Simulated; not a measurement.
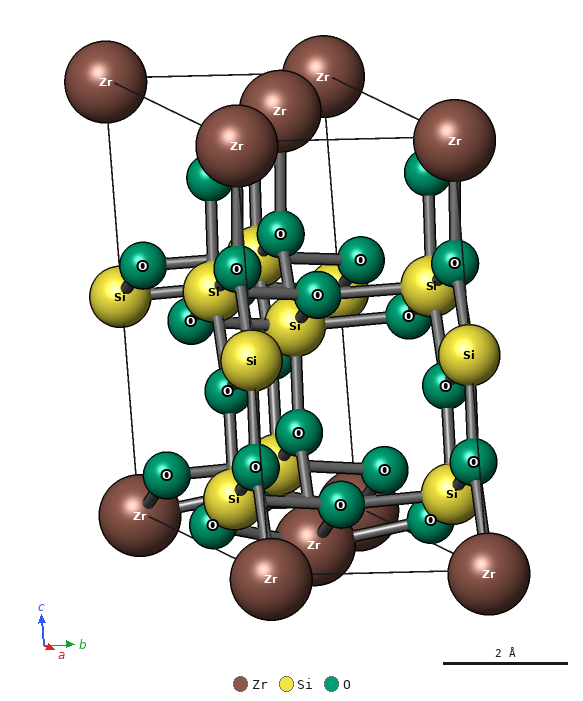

An orthographic ball-and-stick view of the structure, slightly off an axis. The conventional unit cell is drawn as a box.

ZrSi₃O₈, space group Cm (No. 8), a = 9.677 Å, b = 3.622 Å, c = 7.261 Å, α = 90.00°, β = 110.41°, γ = 90.00°. Provenance: a structure type filled with these elements by a generator (whether the compound takes this form wasn't checked). Earlier steps of the study, as a rule a relaxation of our own, may have changed the cell and positions, so they can lie some per cent off the listed ones. It was run through an electronic-structure code as a DFT input.

This one geometry was computed with an electronic-structure code (DFT, plane waves, PAW) at five levels of theory: HSE06, PBE with spin-orbit coupling, PBE0, PBE and r2SCAN. It was relaxed beforehand with r2SCAN.

Q: Which level gives the highest pressure at this volume, and what does that say about its equilibrium volume?

A: Highest: PBE with spin-orbit coupling (6.6 GPa) and PBE (6.6 GPa), which points to the largest equilibrium volume. Lowest, with the smallest volume: HSE06 (-1.7 GPa) and PBE0 (-1.7 GPa). Levels within 0.5 GPa of each other can't be told apart.

Q: How does the band gap change with the level of theory?

A: PBE with spin-orbit coupling: a gap of 4.05 eV, indirect; PBE: a gap of 4.07 eV, indirect; r2SCAN: a gap of 4.56 eV, indirect; HSE06: a gap of 5.74 eV, indirect; PBE0: a gap of 6.52 eV, indirect.

Q: Collect the results in a table.

A:
| level | cutoff (eV) | k-mesh of the run's cell | gap (eV) | pressure (GPa) |
| --- | --- | --- | --- | --- |
| HSE06 | 420 | 4×4×2 | 5.74 | -1.7 |
| PBE with spin-orbit coupling | 420 | 8×8×4 | 4.05 | 6.6 |
| PBE0 | 420 | 4×4×2 | 6.52 | -1.7 |
| PBE | 420 | 8×8×4 | 4.07 | 6.6 |
| r2SCAN | 500 | 8×8×4 | 4.56 | 0.0 |

Gaps are taken on the k-mesh, the band path or extra points of each run.

Timing: 5 timed runs behind this (inputs of 12 atoms) took 7.5 to 70 s of wall time each (median 27 s), on one NVIDIA H100 GPU, with 2 threads of AMD EPYC 7R13 (Zen 3). Of these: r2SCAN single point, 7.5 s; PBE band structure, 11 s; HSE06 single point, 61 s; PBE0 single point, 70 s. Each time covers all that its run computed. The hosts were shared, and the program was a development build.
